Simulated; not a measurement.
# Geometry relaxation of Al4CN4O (part 1 of 2)

- system: Al4CN4O (slab, 10 atoms in the cell)
- method: DFT PBE+D3(BJ), scalar-relativistic, plane waves, PAW, PAW set soft_1, no spin polarisation

The input holds or restrains some coordinates. Forces given for the steps count only the free coordinates.

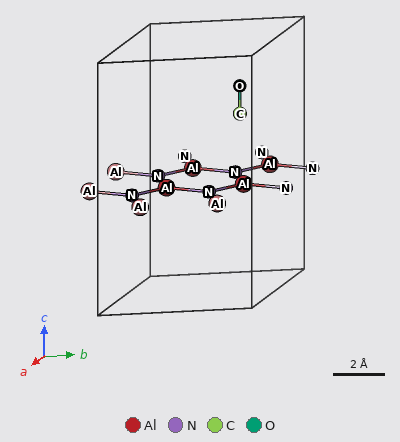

The starting structure (ball-and-stick view of the cell of the calculation, with the vacuum cut short, seen slightly off an axis; neighbours outside the cell are drawn fainter). An atom can appear more than once, as a periodic image.

Input file
```yaml
crystal:
  lattice:
    - [6.242170092, 0.0, 0.0]
    - [-3.121085046, 5.4058778744, 0.0]
    - [0.0, 0.0, 16.65]
  atoms:
    - { symbol: Al, position: [0.1666666667, 0.3333333333, 0.2402402402] }
    - { symbol: Al, position: [0.1666666667, 0.8333333333, 0.2402402402] }
    - { symbol: Al, position: [0.6666666667, 0.3333333333, 0.2402402402] }
    - { symbol: Al, position: [0.6666666667, 0.8333333333, 0.2402402402] }
    - { symbol: "N", position: [0.3333333333, 0.1666666667, 0.2402402402] }
    - { symbol: "N", position: [0.3333333333, 0.6666666667, 0.2402402402] }
    - { symbol: "N", position: [0.8333333333, 0.1666666667, 0.2402402402] }
    - { symbol: "N", position: [0.8333333333, 0.6666666667, 0.2402402402] }
    - { symbol: C, position: [0.25, 0.6666666667, 0.3771771772] }
    - { symbol: O, position: [0.25, 0.6666666667, 0.4462462462] }
basis:
  ecutwfc: 420
kpoints:
  mp_grid: { grid: [6, 6, 1] }
hamiltonian:
  xc: pbe
  pseudopotentials: { kind: paw, paw: { folder: soft_1 } }
  dispersion: d3bj
scf:
  occupations: { method: gaussian, width: 0.05 }
output:
  forces: true
  eigenvalues: true
relax:
  adjacent_minimum: "off"
  f_tol: 0.025
  max_steps: 16
  constraints: [{ sites: [0, 1, 2, 3, 4, 5, 6, 7] }, { sites: [8, 9], fix: xy }]
efield:
  axis: 3
  dipole_correction: true
  ramp_width: 0.04
```

Machine: 1 thread of Arm Neoverse V2, 24 GiB of memory available, shared host.

Launch command:
```bash
dft run input.yaml --threads 1 --pin off --max-ram 3072MiB --backend cpu --events-out ev --progress --plain --runs-dir out
```

Output
```
Engine: dft, aarch64-unknown-linux-gnu
Pseudopotentials: kind: paw
Pseudopotential: Al, paw, valence charge 3, recommended cutoff 420 eV (normal), [file]
Pseudopotential: N, paw, valence charge 5, recommended cutoff 420 eV (normal), [file]
Pseudopotential: C, paw, valence charge 4, recommended cutoff 420 eV (normal), [file]
Pseudopotential: O, paw, valence charge 6, recommended cutoff 420 eV (normal), [file]
Functional definition: PBE
  parameter kappa = 0.804
  parameter beta = 0.06672455060314922
  exchange = pbe_x(kappa = kappa, mu = beta*pi^2/3)
  correlation = pbe_c(beta = beta)
Crystal: 10 atoms, lattice volume = 561.844 Å³
Basis set: ecut = 420 eV, 10987 PW (Γ), exchange–correlation on 90×90×240 points (8 copies of the dense FFT grid, shifted against one another)
Bands: 31, of which v1, the nominal top of the filled ones, is band 21 counted from 1 (20 counted from 0)
Symmetry: 1 space group operations
Space group: P1 (ITA 1), of the structure as read, at distance tolerance 8.3e-5 Å
k-points: 20 of 36 (time reversal used)
Non-local potential: Al, projectors of the file, l = 0: 2, l = 1: 2, l = 2: 1
Non-local potential: N, projectors of the file, l = 0: 2, l = 1: 2, l = 2: 1
Non-local potential: C, projectors of the file, l = 0: 2, l = 1: 2, l = 2: 1
Non-local potential: O, projectors of the file, l = 0: 2, l = 1: 2, l = 2: 1
PAW form: soft (Blöchl's): semilocal exchange-correlation on the pseudo side does not see the compensation charge
PAW one-centre angular grid: Al, 110 points (default); XC on 64 Gauss nodes
PAW one-centre angular grid: N, 110 points (default); XC on 64 Gauss nodes
PAW one-centre angular grid: C, 110 points (default); XC on 64 Gauss nodes
PAW one-centre angular grid: O, 110 points (default); XC on 64 Gauss nodes
Initial density: superposition of atomic densities (neutral atoms: chi_scale 0, normalization atom)
Initial wavefunctions: pseudopotential atomic-orbital guess
Functional: x = pbe(κ = 0.804, μ = 0.2195149727645171), c = pbe(β = 0.06672455060314922)
SCF iter   1: F=—  HF=-4525.990220 eV  |F-HF|=—  |Δ(HF+E_count)|=         —  Δρ=8.53e-2  dr2=5.45e1  ethr=3.10e-3  p=0.000 e·Å  D=1.00e-6 V/Å  ΔV_dip=-0.00 eV  dr2_dipole=1.27e-3  V_vac-E_F(+/−)=7.83/7.83 eV  ⟨swp⟩=8.3  Hψ=3571  notcnv=0  defer=6
efield: sawtooth ramp at fractional position 0.8232 (placed from the atoms, in the widest stretch of the axis that holds none; the zero of the levels goes with the place), width 0.0400; the density the first Hamiltonian is built on has a dipole p = 0.000 e·Å; the dipole correction subtracts the counter field D = 1.00e-6 V/Å, which shifts the + side's vacuum level by -0.00 eV against the − side's; the planar-averaged density in the ramp window peaks in size at 1.7e-6 e/Å³
preconditioner: auto → Resta (q_TF=auto, 1.771 Å⁻¹)  ε∞=1.6  [insulator: Δε(μ)=4.626 eV  Ē_g=13.007 eV  σ=0.050 eV  W_gap=1.00  n_scr=50 (ndim 8)  ℏωp=9.9 eV  f_vac=0.627  D(μ)=0.00/eV (n_scr^D=0)  ε∞_Penn≈1.6  vacuum switching on, ρ_ref=1.2e-2 e/Å³]
SCF iter   2: F=—  HF=-4511.598522 eV  |F-HF|=—  |Δ(HF+E_count)|=    1.44e1  Δρ=4.61e-2  dr2=7.64e0  ethr=3.10e-3  p=0.002 e·Å  D=6.72e-4 V/Å  ΔV_dip=-0.01 eV  dr2_dipole=2.44e-4  V_vac-E_F(+/−)=4.29/4.31 eV  ⟨swp⟩=5.2  Hψ=2141  notcnv=0  defer=43
SCF iter   3: F=—  HF=-4509.715675 eV  |F-HF|=—  |Δ(HF+E_count)|=    1.88e0  Δρ=1.37e-2  dr2=8.85e-1  ethr=3.10e-3  p=-0.002 e·Å  D=-4.86e-4 V/Å  ΔV_dip=0.01 eV  dr2_dipole=7.24e-4  V_vac-E_F(+/−)=4.59/4.59 eV  ⟨swp⟩=2.6  Hψ=1371  notcnv=0  defer=44
SCF iter   4: F=—  HF=-4509.613268 eV  |F-HF|=—  |Δ(HF+E_count)|=   1.02e-1  Δρ=9.09e-3  dr2=5.80e-1  ethr=2.11e-3  p=0.038 e·Å  D=1.21e-2 V/Å  ΔV_dip=-0.20 eV  dr2_dipole=6.22e-3  V_vac-E_F(+/−)=3.98/4.18 eV  ⟨swp⟩=4.2  Hψ=1482  notcnv=0  defer=43
SCF iter   5: F=—  HF=-4509.493697 eV  |F-HF|=—  |Δ(HF+E_count)|=   1.20e-1  Δρ=1.82e-3  dr2=2.84e-2  ethr=1.38e-3  p=0.005 e·Å  D=1.60e-3 V/Å  ΔV_dip=-0.03 eV  dr2_dipole=2.29e-3  V_vac-E_F(+/−)=3.90/3.92 eV  ⟨swp⟩=2.9  Hψ=1380  notcnv=0  defer=41
SCF iter   6: F=—  HF=-4509.486492 eV  |F-HF|=—  |Δ(HF+E_count)|=   7.20e-3  Δρ=7.46e-4  dr2=2.24e-3  ethr=6.77e-5  p=-0.024 e·Å  D=-7.65e-3 V/Å  ΔV_dip=0.13 eV  dr2_dipole=1.49e-5  V_vac-E_F(+/−)=4.01/3.88 eV  ⟨swp⟩=4.5  Hψ=1185  notcnv=0  defer=41
SCF iter   7: F=—  HF=-4509.486358 eV  |F-HF|=—  |Δ(HF+E_count)|=   1.34e-4  Δρ=2.92e-4  dr2=3.89e-4  ethr=5.34e-6  p=-0.023 e·Å  D=-7.29e-3 V/Å  ΔV_dip=0.12 eV  dr2_dipole=2.78e-6  V_vac-E_F(+/−)=4.02/3.90 eV  ⟨swp⟩=2.3  Hψ=1107  notcnv=0  defer=41
SCF iter   8: F=—  HF=-4509.486623 eV  |F-HF|=—  |Δ(HF+E_count)|=   2.65e-4  Δρ=1.64e-4  dr2=1.89e-4  ethr=9.26e-7  p=-0.024 e·Å  D=-7.83e-3 V/Å  ΔV_dip=0.13 eV  dr2_dipole=3.33e-7  V_vac-E_F(+/−)=4.04/3.91 eV  ⟨swp⟩=2.0  Hψ=883  notcnv=0  defer=41
SCF iter   9: F=-4509.486626 eV  HF=-4509.486624 eV  |F-HF|=1.98e-6  |Δ(HF+E_count)|=   4.12e-7  Δρ=3.49e-5  dr2=7.52e-6  ethr=3.72e-8  p=-0.025 e·Å  D=-8.21e-3 V/Å  ΔV_dip=0.14 eV  dr2_dipole=1.36e-7  V_vac-E_F(+/−)=4.04/3.90 eV  ⟨swp⟩=18.3  Hψ=4763  notcnv=0
SCF 1 converged in 9 iterations: F = -4509.486626 eV  dr2 = 7.52e-6
  greatest PAW one-centre occupation: 0.892 electrons in one spin orbital (limit 2), on the O atom at site 9 (counted from 0), in its partial waves of l = 0
relax step   1: F+E_penalty+E_count = -4509.48662555 eV  Δ(F+E_penalty+E_count) = +0.000e0 eV  max|allowed force component| = 3.118e0 eV/Å  Δτ_max = 0.0000 Å  (9 SCF iters, dr2 threshold 1.56e-5 eV, accepted)
Initial density: handed on by an earlier stage of this run
Initial wavefunctions: those handed on with the density
iter 1 solved again at ethr=7.54e-4 eV; its pass at ethr=3.10e-3 eV (dr2=3.17e-1 eV) is discarded
SCF iter   1: F=—  HF=-4509.907225 eV  |F-HF|=—  |Δ(HF+E_count)|=         —  Δρ=1.43e-2  dr2=3.20e-1  ethr=7.54e-4  p=-0.025 e·Å  D=-8.21e-3 V/Å  ΔV_dip=0.14 eV  dr2_dipole=3.61e-5  V_vac-E_F(+/−)=4.05/3.92 eV  ⟨swp⟩=1.4  Hψ=2983  notcnv=0  defer=42
efield: sawtooth ramp at fractional position 0.8232 (handed on by an earlier solve), width 0.0400; the density the first Hamiltonian is built on has a dipole p = -0.025 e·Å; the dipole correction subtracts the counter field D = -8.21e-3 V/Å, which shifts the + side's vacuum level by +0.14 eV against the − side's; the planar-averaged density in the ramp window peaks in size at 2.6e-6 e/Å³
preconditioner: auto → Resta (q_TF=auto, 1.771 Å⁻¹)  ε∞=1.9  [insulator: Δε(μ)=2.686 eV  Ē_g=10.240 eV  σ=0.050 eV  W_gap=1.00  n_scr=50 (ndim 8)  ℏωp=9.9 eV  f_vac=0.668  D(μ)=0.00/eV (n_scr^D=0)  ε∞_Penn≈1.9  vacuum switching on, ρ_ref=7.6e-3 e/Å³]
SCF iter   2: F=—  HF=-4509.880500 eV  |F-HF|=—  |Δ(HF+E_count)|=   2.67e-2  Δρ=7.43e-3  dr2=1.03e-1  ethr=7.54e-4  p=-0.024 e·Å  D=-7.73e-3 V/Å  ΔV_dip=0.13 eV  dr2_dipole=1.47e-3  V_vac-E_F(+/−)=4.04/3.91 eV  ⟨swp⟩=2.0  Hψ=1097  notcnv=0  defer=42
SCF iter   3: F=—  HF=-4509.880261 eV  |F-HF|=—  |Δ(HF+E_count)|=   2.39e-4  Δρ=4.26e-3  dr2=6.49e-2  ethr=2.45e-4  p=0.017 e·Å  D=5.40e-3 V/Å  ΔV_dip=-0.09 eV  dr2_dipole=9.38e-4  V_vac-E_F(+/−)=3.87/3.96 eV  ⟨swp⟩=2.1  Hψ=1116  notcnv=0  defer=57
SCF iter   4: F=—  HF=-4509.869716 eV  |F-HF|=—  |Δ(HF+E_count)|=   1.05e-2  Δρ=3.90e-4  dr2=4.05e-4  ethr=1.54e-4  p=0.005 e·Å  D=1.73e-3 V/Å  ΔV_dip=-0.03 eV  dr2_dipole=9.55e-7  V_vac-E_F(+/−)=3.90/3.93 eV  ⟨swp⟩=2.0  Hψ=1242  notcnv=0  defer=63
SCF iter   5: F=—  HF=-4509.869744 eV  |F-HF|=—  |Δ(HF+E_count)|=   2.89e-5  Δρ=1.76e-4  dr2=1.19e-4  ethr=9.64e-7  p=0.006 e·Å  D=2.00e-3 V/Å  ΔV_dip=-0.03 eV  dr2_dipole=7.10e-7  V_vac-E_F(+/−)=3.89/3.93 eV  ⟨swp⟩=2.0  Hψ=908  notcnv=0  defer=63
SCF iter   6: F=-4509.869735 eV  HF=-4509.869741 eV  |F-HF|=6.30e-6  |Δ(HF+E_count)|=   3.61e-6  Δρ=5.77e-5  dr2=1.31e-5  ethr=2.38e-7  p=0.006 e·Å  D=1.86e-3 V/Å  ΔV_dip=-0.03 eV  dr2_dipole=3.80e-8  V_vac-E_F(+/−)=3.90/3.93 eV  ⟨swp⟩=12.9  Hψ=3653  notcnv=0
SCF 2 converged in 6 iterations: F = -4509.869735 eV  dr2 = 1.31e-5
[... from here on the iterations of each SCF are left out, up to the last one ...]
relax step   2: F+E_penalty+E_count = -4509.86973453 eV  Δ(F+E_penalty+E_count) = -3.831e-1 eV  max|allowed force component| = 1.085e0 eV/Å  Δτ_max = 0.1948 Å  (6 SCF iters, dr2 threshold 1.00e-4 eV, accepted)
efield: sawtooth ramp at fractional position 0.8232 (handed on by an earlier solve), width 0.0400; the density the first Hamiltonian is built on has a dipole p = 0.006 e·Å; the dipole correction subtracts the counter field D = 1.86e-3 V/Å, which shifts the + side's vacuum level by -0.03 eV against the − side's; the planar-averaged density in the ramp window peaks in size at 2.6e-6 e/Å³
preconditioner: auto → Resta (q_TF=auto, 1.771 Å⁻¹)  ε∞=1.9  [insulator: Δε(μ)=2.803 eV  Ē_g=10.195 eV  σ=0.050 eV  W_gap=1.00  n_scr=50 (ndim 8)  ℏωp=9.9 eV  f_vac=0.665  D(μ)=0.00/eV (n_scr^D=0)  ε∞_Penn≈1.9  vacuum switching on, ρ_ref=7.5e-3 e/Å³]
SCF 3 converged in 6 iterations: F = -4510.110365 eV  dr2 = 7.21e-6
relax step   3: F+E_penalty+E_count = -4510.11036545 eV  Δ(F+E_penalty+E_count) = -2.406e-1 eV  max|allowed force component| = 5.100e-1 eV/Å  Δτ_max = 0.1963 Å  (6 SCF iters, dr2 threshold 7.36e-5 eV, accepted)
efield: sawtooth ramp at fractional position 0.8232 (handed on by an earlier solve), width 0.0400; the density the first Hamiltonian is built on has a dipole p = 0.020 e·Å; the dipole correction subtracts the counter field D = 6.40e-3 V/Å, which shifts the + side's vacuum level by -0.11 eV against the − side's; the planar-averaged density in the ramp window peaks in size at 2.5e-6 e/Å³
preconditioner: auto → Resta (q_TF=auto, 1.771 Å⁻¹)  ε∞=2.0  [insulator: Δε(μ)=2.830 eV  Ē_g=10.159 eV  σ=0.050 eV  W_gap=1.00  n_scr=50 (ndim 8)  ℏωp=9.9 eV  f_vac=0.661  D(μ)=0.00/eV (n_scr^D=0)  ε∞_Penn≈2.0  vacuum switching on, ρ_ref=7.5e-3 e/Å³]
SCF 4 converged in 6 iterations: F = -4510.254028 eV  dr2 = 5.20e-6
relax step   4: F+E_penalty+E_count = -4510.25402795 eV  Δ(F+E_penalty+E_count) = -1.437e-1 eV  max|allowed force component| = 2.867e-1 eV/Å  Δτ_max = 0.1948 Å  (6 SCF iters, dr2 threshold 3.15e-5 eV, accepted)
efield: sawtooth ramp at fractional position 0.8232 (handed on by an earlier solve), width 0.0400; the density the first Hamiltonian is built on has a dipole p = 0.027 e·Å; the dipole correction subtracts the counter field D = 8.74e-3 V/Å, which shifts the + side's vacuum level by -0.15 eV against the − side's; the planar-averaged density in the ramp window peaks in size at 2.5e-6 e/Å³
preconditioner: auto → Resta (q_TF=auto, 1.771 Å⁻¹)  ε∞=2.0  [insulator: Δε(μ)=2.845 eV  Ē_g=10.135 eV  σ=0.050 eV  W_gap=1.00  n_scr=50 (ndim 8)  ℏωp=9.9 eV  f_vac=0.658  D(μ)=0.00/eV (n_scr^D=0)  ε∞_Penn≈2.0  vacuum switching on, ρ_ref=7.4e-3 e/Å³]
SCF 5 converged in 6 iterations: F = -4510.337210 eV  dr2 = 8.83e-6
relax step   5: F+E_penalty+E_count = -4510.33721027 eV  Δ(F+E_penalty+E_count) = -8.318e-2 eV  max|allowed force component| = 2.657e-1 eV/Å  Δτ_max = 0.2000 Å  (6 SCF iters, dr2 threshold 1.81e-5 eV, accepted)
efield: sawtooth ramp at fractional position 0.8232 (handed on by an earlier solve), width 0.0400; the density the first Hamiltonian is built on has a dipole p = 0.033 e·Å; the dipole correction subtracts the counter field D = 1.05e-2 V/Å, which shifts the + side's vacuum level by -0.17 eV against the − side's; the planar-averaged density in the ramp window peaks in size at 2.6e-6 e/Å³
preconditioner: auto → Resta (q_TF=auto, 1.771 Å⁻¹)  ε∞=2.0  [insulator: Δε(μ)=2.791 eV  Ē_g=10.076 eV  σ=0.050 eV  W_gap=1.00  n_scr=50 (ndim 8)  ℏωp=9.9 eV  f_vac=0.655  D(μ)=0.00/eV (n_scr^D=0)  ε∞_Penn≈2.0  vacuum switching on, ρ_ref=7.4e-3 e/Å³]
SCF 6 converged in 6 iterations: F = -4510.370048 eV  dr2 = 1.10e-5
relax step   6: F+E_penalty+E_count = -4510.37004781 eV  Δ(F+E_penalty+E_count) = -3.284e-2 eV  max|allowed force component| = 1.462e0 eV/Å  Δτ_max = 0.2000 Å  (6 SCF iters, dr2 threshold 2.23e-5 eV, accepted)
efield: sawtooth ramp at fractional position 0.8232 (handed on by an earlier solve), width 0.0400; the density the first Hamiltonian is built on has a dipole p = 0.026 e·Å; the dipole correction subtracts the counter field D = 8.38e-3 V/Å, which shifts the + side's vacuum level by -0.14 eV against the − side's; the planar-averaged density in the ramp window peaks in size at 2.7e-6 e/Å³
preconditioner: auto → Resta (q_TF=auto, 1.771 Å⁻¹)  ε∞=2.0  [insulator: Δε(μ)=2.785 eV  Ē_g=10.078 eV  σ=0.050 eV  W_gap=1.00  n_scr=50 (ndim 8)  ℏωp=9.9 eV  f_vac=0.653  D(μ)=0.00/eV (n_scr^D=0)  ε∞_Penn≈2.0  vacuum switching on, ρ_ref=7.4e-3 e/Å³]
SCF 7 converged in 5 iterations: F = -4510.392242 eV  dr2 = 3.28e-5
relax step   7: F+E_penalty+E_count = -4510.39224214 eV  Δ(F+E_penalty+E_count) = -2.219e-2 eV  max|allowed force component| = 6.127e-1 eV/Å  Δτ_max = 0.1382 Å  (5 SCF iters, dr2 threshold 1.00e-4 eV, accepted)
efield: sawtooth ramp at fractional position 0.8232 (handed on by an earlier solve), width 0.0400; the density the first Hamiltonian is built on has a dipole p = 0.032 e·Å; the dipole correction subtracts the counter field D = 1.04e-2 V/Å, which shifts the + side's vacuum level by -0.17 eV against the − side's; the planar-averaged density in the ramp window peaks in size at 2.4e-6 e/Å³
preconditioner: auto → Resta (q_TF=auto, 1.771 Å⁻¹)  ε∞=2.0  [insulator: Δε(μ)=2.824 eV  Ē_g=10.078 eV  σ=0.050 eV  W_gap=1.00  n_scr=50 (ndim 8)  ℏωp=9.9 eV  f_vac=0.651  D(μ)=0.00/eV (n_scr^D=0)  ε∞_Penn≈2.0  vacuum switching on, ρ_ref=7.4e-3 e/Å³]
SCF 8 converged in 5 iterations: F = -4510.400560 eV  dr2 = 5.01e-6
relax step   8: F+E_penalty+E_count = -4510.40055950 eV  Δ(F+E_penalty+E_count) = -8.317e-3 eV  max|allowed force component| = 3.502e-2 eV/Å  Δτ_max = 0.1254 Å  (5 SCF iters, dr2 threshold 6.59e-5 eV, accepted)
efield: sawtooth ramp at fractional position 0.8232 (handed on by an earlier solve), width 0.0400; the density the first Hamiltonian is built on has a dipole p = 0.036 e·Å; the dipole correction subtracts the counter field D = 1.17e-2 V/Å, which shifts the + side's vacuum level by -0.19 eV against the − side's; the planar-averaged density in the ramp window peaks in size at 2.1e-6 e/Å³
preconditioner: auto → Resta (q_TF=auto, 1.771 Å⁻¹)  ε∞=2.0  [insulator: Δε(μ)=2.840 eV  Ē_g=10.068 eV  σ=0.050 eV  W_gap=1.00  n_scr=50 (ndim 8)  ℏωp=9.9 eV  f_vac=0.651  D(μ)=0.00/eV (n_scr^D=0)  ε∞_Penn≈2.0  vacuum switching on, ρ_ref=7.4e-3 e/Å³]
SCF 9 converged in 4 iterations: F = -4510.400562 eV  dr2 = 4.59e-8
relax step   9: F+E_penalty+E_count = -4510.40056172 eV  Δ(F+E_penalty+E_count) = -2.216e-6 eV  max|allowed force component| = 3.584e-2 eV/Å  Δτ_max = 0.0000 Å  (4 SCF iters, accepted)
efield: sawtooth ramp at fractional position 0.8232 (handed on by an earlier solve), width 0.0400; the density the first Hamiltonian is built on has a dipole p = 0.036 e·Å; the dipole correction subtracts the counter field D = 1.17e-2 V/Å, which shifts the + side's vacuum level by -0.19 eV against the − side's; the planar-averaged density in the ramp window peaks in size at 2.5e-6 e/Å³
preconditioner: auto → Resta (q_TF=auto, 1.771 Å⁻¹)  ε∞=2.0  [insulator: Δε(μ)=2.840 eV  Ē_g=10.069 eV  σ=0.050 eV  W_gap=1.00  n_scr=50 (ndim 8)  ℏωp=9.9 eV  f_vac=0.650  D(μ)=0.00/eV (n_scr^D=0)  ε∞_Penn≈2.0  vacuum switching on, ρ_ref=7.4e-3 e/Å³]
SCF 10 converged in 7 iterations: F = -4510.402734 eV  dr2 = 6.31e-8
relax step  10: F+E_penalty+E_count = -4510.40273372 eV  Δ(F+E_penalty+E_count) = -2.172e-3 eV  max|allowed force component| = 7.582e-2 eV/Å  Δτ_max = 0.0944 Å  (7 SCF iters, accepted)
efield: sawtooth ramp at fractional position 0.8232 (handed on by an earlier solve), width 0.0400; the density the first Hamiltonian is built on has a dipole p = 0.037 e·Å; the dipole correction subtracts the counter field D = 1.20e-2 V/Å, which shifts the + side's vacuum level by -0.20 eV against the − side's; the planar-averaged density in the ramp window peaks in size at 3.0e-6 e/Å³
preconditioner: auto → Resta (q_TF=auto, 1.771 Å⁻¹)  ε∞=2.0  [insulator: Δε(μ)=2.843 eV  Ē_g=10.063 eV  σ=0.050 eV  W_gap=1.00  n_scr=50 (ndim 8)  ℏωp=9.9 eV  f_vac=0.649  D(μ)=0.00/eV (n_scr^D=0)  ε∞_Penn≈2.0  vacuum switching on, ρ_ref=7.3e-3 e/Å³]
SCF 11 converged in 5 iterations: F = -4510.403117 eV  dr2 = 1.94e-6
relax step  11: F+E_penalty+E_count = -4510.40311717 eV  Δ(F+E_penalty+E_count) = -3.835e-4 eV  max|allowed force component| = 2.140e-2 eV/Å  Δτ_max = 0.0509 Å  (5 SCF iters, dr2 threshold 5.75e-6 eV, accepted)
iter 1 solved again at ethr=4.72e-9 eV; its pass at ethr=3.10e-3 eV (dr2=1.98e-6 eV) is discarded
SCF iter   1: F=—  HF=-4510.403104 eV  |F-HF|=—  |Δ(HF+E_count)|=         —  Δρ=2.51e-5  dr2=1.97e-6  ethr=4.72e-9  p=0.037 e·Å  D=1.19e-2 V/Å  ΔV_dip=-0.20 eV  dr2_dipole=1.30e-9  V_vac-E_F(+/−)=3.70/3.90 eV  ⟨swp⟩=1.0  Hψ=1720  notcnv=0
efield: sawtooth ramp at fractional position 0.8232 (handed on by an earlier solve), width 0.0400; the density the first Hamiltonian is built on has a dipole p = 0.037 e·Å; the dipole correction subtracts the counter field D = 1.19e-2 V/Å, which shifts the + side's vacuum level by -0.20 eV against the − side's; the planar-averaged density in the ramp window peaks in size at 3.0e-6 e/Å³
preconditioner: auto → Resta (q_TF=auto, 1.771 Å⁻¹)  ε∞=2.0  [insulator: Δε(μ)=2.853 eV  Ē_g=10.060 eV  σ=0.050 eV  W_gap=1.00  n_scr=50 (ndim 8)  ℏωp=9.9 eV  f_vac=0.649  D(μ)=0.00/eV (n_scr^D=0)  ε∞_Penn≈2.0  vacuum switching on, ρ_ref=7.3e-3 e/Å³]
SCF iter   2: F=—  HF=-4510.403118 eV  |F-HF|=—  |Δ(HF+E_count)|=   1.32e-5  Δρ=1.44e-5  dr2=6.18e-7  ethr=4.68e-9  p=0.037 e·Å  D=1.19e-2 V/Å  ΔV_dip=-0.20 eV  dr2_dipole=1.58e-9  V_vac-E_F(+/−)=3.70/3.90 eV  ⟨swp⟩=2.0  Hψ=900  notcnv=0
SCF iter   3: F=—  HF=-4510.403118 eV  |F-HF|=—  |Δ(HF+E_count)|=   7.48e-8  Δρ=7.69e-6  dr2=2.61e-7  ethr=1.47e-9  p=0.037 e·Å  D=1.19e-2 V/Å  ΔV_dip=-0.20 eV  dr2_dipole=2.28e-9  V_vac-E_F(+/−)=3.70/3.90 eV  ⟨swp⟩=2.0  Hψ=946  notcnv=0
SCF iter   4: F=-4510.403118 eV  HF=-4510.403118 eV  |F-HF|=1.56e-8  |Δ(HF+E_count)|=   1.70e-8  Δρ=1.91e-6  dr2=2.19e-8  ethr=2.38e-10  p=0.037 e·Å  D=1.19e-2 V/Å  ΔV_dip=-0.20 eV  dr2_dipole=2.95e-10  V_vac-E_F(+/−)=3.70/3.90 eV  ⟨swp⟩=5.8  Hψ=2526  notcnv=0
SCF 12 converged in 4 iterations: F = -4510.403118 eV  dr2 = 2.19e-8
relax step  12: F+E_penalty+E_count = -4510.40311765 eV  Δ(F+E_penalty+E_count) = -4.764e-7 eV  max|allowed force component| = 2.078e-2 eV/Å  Δτ_max = 0.0000 Å  (4 SCF iters, accepted)
```

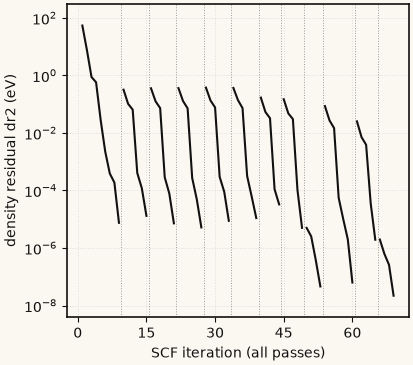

Convergence of the self-consistent field: density residual dr2 against the SCF iteration. The dotted lines part the SCF passes of the relaxation: geometry steps, rejected trials and re-solves on a re-selected basis. The 12 passes take 4 to 9 iterations each, 69 in all.
